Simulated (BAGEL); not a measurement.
**KNa (Sodium Potassium): HF/6-31G(d) (density fitting with qzvpp-jkfit, spherical functions)**

Aim: the vertical electron affinity of KNa (Sodium Potassium) at HF/6-31G* (density fitting with qzvpp-jkfit, spherical functions), from 2 runs. 

Program for the calculation: BAGEL 1.2.2.

10 further runs of the same task are left out: 10 set aside as unsound or not needed.

## (1) The structure to begin with

KNa: 2 atoms, total charge 0, spin state singlet. As SMILES, `[Na][K]`. The shape comes from GFN2-xTB, which is rough for such elements, and wasn't checked as a minimum.

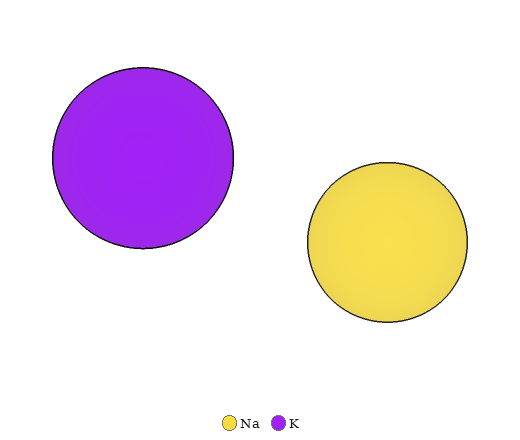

The structure, seen from a chosen angle (sodium yellow, potassium purple).

## (2) The energy at HF/6-31G(d) (density fitting with qzvpp-jkfit, spherical functions)

Input file input.json:

```json
{ "bagel" : [

{
  "title" : "molecule",
  "basis" : "6-31gs.json",
  "df_basis" : "qzvpp-jkfit",
  "angstrom" : "true",
  "geometry" : [
    { "atom" : "Na", "xyz" : [    0.000000,    0.000000,    0.000000 ] },
    { "atom" : "K", "xyz" : [    0.000000,    0.000000,    3.047590 ] }
  ]
},
{ "title" : "hf" },
{ "title" : "print", "file" : "orbitals.molden", "orbitals" : "true" }

]}
```

The basis set 6-31G* is read from a file made from the Basis Set Exchange's data (not shown).

Run with:

```
$ BAGEL_NUM_THREADS=1 BAGEL input.json > input.out
```

The program printed:

```text
* using 1 threads per process

  ===============================================================
  ===============================================================

  *** Geometry ***

  { "atom" : "Na", "xyz" : [      0.000000,      0.000000,      0.000000 ] },
  { "atom" : "K", "xyz" : [      0.000000,      0.000000,      5.759110 ] },

  Number of auxiliary basis functions:      272

  Since a DF basis is specified, we compute 2- and 3-index integrals:
    o Being stored without compression. Storage requirement is 0.005 GB

  Number of basis functions:       50
  Number of electrons      :       30

    * METHOD: MOLECULE                             0.09

  *** RHF ***

  === Nuclear Repulsion ===
    36.2903267927

      * DIIS with orbital gradients will be used.

  === RHF iteration (6-31gs.json) ===
      0       -760.94472848          0.00253965           0.01
      1       -760.94947919          0.00071054           0.01
      2       -760.95005243          0.00026710           0.01
      3       -760.95015772          0.00002087           0.01
      4       -760.95015883          0.00000274           0.01
      5       -760.95015886          0.00000070           0.01
      6       -760.95015886          0.00000014           0.01
      7       -760.95015886          0.00000005           0.01
      8       -760.95015886          0.00000001           0.01
      9       -760.95015886          0.00000000           0.01
    * SCF iteration converged.

    * Permanent dipole moment:
           (    0.000000,     0.000000,    -1.261582) a.u.

    * METHOD: HF                                   0.18

    * METHOD: PRINT                                0.00

  ===============================================================
```

Run time: 0.44 s. Hardware: 1 thread of Intel Xeon Platinum 8375C at 2.90GHz (Ice Lake), shared host.

## (3) The doublet anion

Input file input.json:

```json
{ "bagel": [

{
  "title": "molecule",
  "basis": "6-31gs.json",
  "df_basis": "qzvpp-jkfit",
  "angstrom": true,
  "geometry": [
    { "atom": "Na", "xyz": [       0.000000,       0.000000,       0.000000 ] },
    { "atom": "K", "xyz": [       0.000000,       0.000000,       3.047590 ] }
  ]
},

{
  "title": "uhf",
  "charge": -1,
  "nopen": 1
},

{
  "title": "print",
  "file": "orbitals.molden",
  "orbitals": true
}

]}
```

The basis set 6-31G* is read from a file made from the Basis Set Exchange's data (not shown).

Run with:

```
$ BAGEL_NUM_THREADS=1 BAGEL input.json > input.out
```

The program printed:

```text
* using 1 threads per process

  ===============================================================
  ===============================================================

  *** Geometry ***

  { "atom" : "Na", "xyz" : [      0.000000,      0.000000,      0.000000 ] },
  { "atom" : "K", "xyz" : [      0.000000,      0.000000,      5.759110 ] },

  Number of auxiliary basis functions:      272

  Since a DF basis is specified, we compute 2- and 3-index integrals:
    o Being stored without compression. Storage requirement is 0.005 GB

  Number of basis functions:       50
  Number of electrons      :       30

    * METHOD: MOLECULE                             0.10

  *** Open-shell HF ***

  === Nuclear Repulsion ===
    36.2903267927

      * DIIS with orbital gradients will be used.

  === UHF iteration (6-31gs.json) ===
      0       -760.94600001          0.00420731           0.04
      1       -760.95178861          0.00161623           0.03
      2       -760.95372230          0.00070353           0.04
      3       -760.95461200          0.00046520           0.04
      4       -760.95572672          0.00010710           0.04
      5       -760.95585617          0.00009071           0.03
      6       -760.95604552          0.00007939           0.02
      7       -760.95621661          0.00004716           0.02
      8       -760.95628316          0.00001050           0.02
      9       -760.95628394          0.00000755           0.03
     10       -760.95628405          0.00000550           0.02
     11       -760.95628428          0.00000205           0.02
     12       -760.95628432          0.00000098           0.02
     13       -760.95628432          0.00000067           0.03
     14       -760.95628433          0.00000034           0.02
     15       -760.95628433          0.00000008           0.02
     16       -760.95628433          0.00000005           0.02
     17       -760.95628433          0.00000003           0.03
     18       -760.95628433          0.00000002           0.03
     19       -760.95628433          0.00000001           0.03
     20       -760.95628433          0.00000000           0.02
    * SCF iteration converged.

    * S^2 (UHF) is 0.9836

    * Permanent dipole moment:
           (   -0.000000,     0.000000,     0.672589) a.u.

    * METHOD: UHF                                  0.70

    * METHOD: PRINT                                0.00

  ===============================================================
```

Run time: 0.97 s. Hardware: 1 thread of Intel Xeon Platinum 8375C at 2.90GHz (Ice Lake), shared host.

## (4) Summary of results

At HF/6-31G* (density fitting with qzvpp-jkfit, spherical functions):

| quantity | value |
| --- | --- |
| singlet KNa: total energy | -760.95016 Eh |
| singlet KNa: dipole moment | 3.21 D |
| singlet KNa: HOMO energy | -4.15 eV |
| singlet KNa: LUMO energy | 0.10 eV |
| singlet KNa: HOMO–LUMO gap | 4.26 eV |
| doublet anion: total energy | -760.95628 Eh |
| doublet anion: ⟨S²⟩ | 0.984 |
| vertical electron affinity (to the doublet anion) | 0.167 eV |

At fixed nuclei the extra electron is bound by 0.17 eV (3.8 kcal/mol). The basis has no diffuse functions, so the error can be as large as this value. ⟨S²⟩ (doublet anion) is 0.98 where a pure doublet has 0.75: the reference is spin-contaminated.
